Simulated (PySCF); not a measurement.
# GeH$_{8}$N$_{2}$Si (SMILES [NH2][GeH2][NH][SiH3]): what the fields show

```xyz
12

N     2.0942    0.5162    0.2046
Ge    0.9365   -0.8697   -0.0017
N    -0.6417   -0.2038   -0.5961
Si   -1.9276    0.4336    0.3664
H     1.7773    1.2788    0.7876
H     3.0398    0.2853    0.4734
H     1.5314   -1.7375   -1.0730
H     0.6244   -1.6605    1.2441
H    -0.5836    0.1850   -1.5250
H    -3.0214    0.6836   -0.5726
H    -1.5775    1.6794    1.0717
H    -2.2509   -0.5911    1.3591
```

Geometry: GFN2-xTB.

Method: PBE0/def2-SVPD, SCF density, gas phase in PySCF.

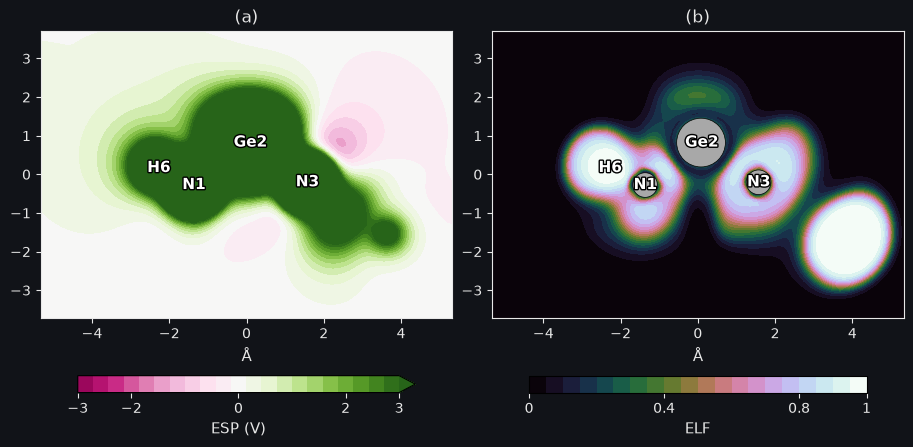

Figure 1. (a) electrostatic potential; (b) electron localisation function on the plane of atoms Ge2, N1 and H6. Grey discs cover the atomic cores in the ELF map.

Question: Read the bonding off the picture.

Answer: Atoms in the plane: N, Ge and H. Ge–N (1.81 Å): the ELF peaks at about 0.90 in the valence shell of N, 0.6 Å from its nucleus, and is about 0.50 at the midpoint. N–H (1.01 Å): the ELF climbs to about 1 towards the hydrogen, as it does in any bond to H: an ordinary covalent bond to hydrogen. The ELF also peaks beside N3, away from the bonds: lone-pair regions. In this plane, outside the dense part of the molecule, the potential is most negative (−1.3 V) near N3.

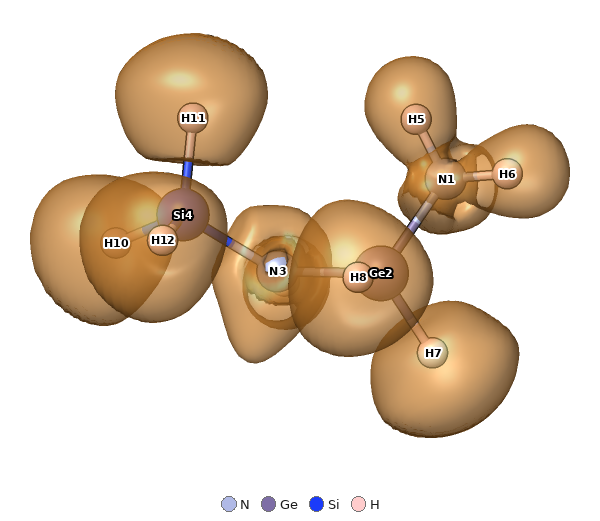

Figure 2. Isosurface of the electron localisation function at 0.75 (orange), seen across its widest extent. Core shells and regions of very low density are left out.

Question: Identify the bonds, lone pairs and shells in this picture.

Answer: At this value the surface marks out five regions around hydrogen nuclei and two joined regions spread over several atoms (H, N), in which their bonds and any lone pairs are merged. Along the contacts the grid gives the following. Si–N (1.73 Å): the ELF peaks at about 0.90 between the atoms, as expected for a shared but strongly polarised pair.

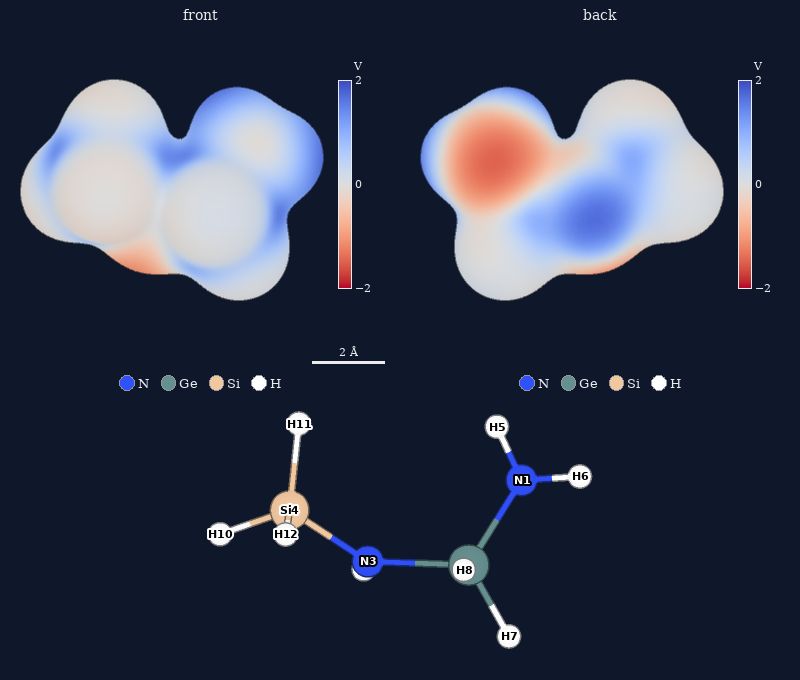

Figure 3. The electrostatic potential painted on the density surface at 0.002 e/bohr³, seen from the front and from behind; the colour scale runs from red (negative) to blue (positive). The bare structure is drawn below in the same view.

Question: Where is the surface potential most negative and most positive?

Answer: The most negative region (about −1.4 V, or −32 kcal/mol for a unit charge) lies over N1, the most positive (about +1.6 V, or +37 kcal/mol for a unit charge) over H6 and H9. N1 is a likely acceptor of a hydrogen bond.

The TDDFT PBE0/def2-SVPD run behind this (12 atoms in its input) needed 20 s (wall time) on one thread of Arm Neoverse V1, with a peak memory of 0.7 GiB. The host was shared with other jobs.
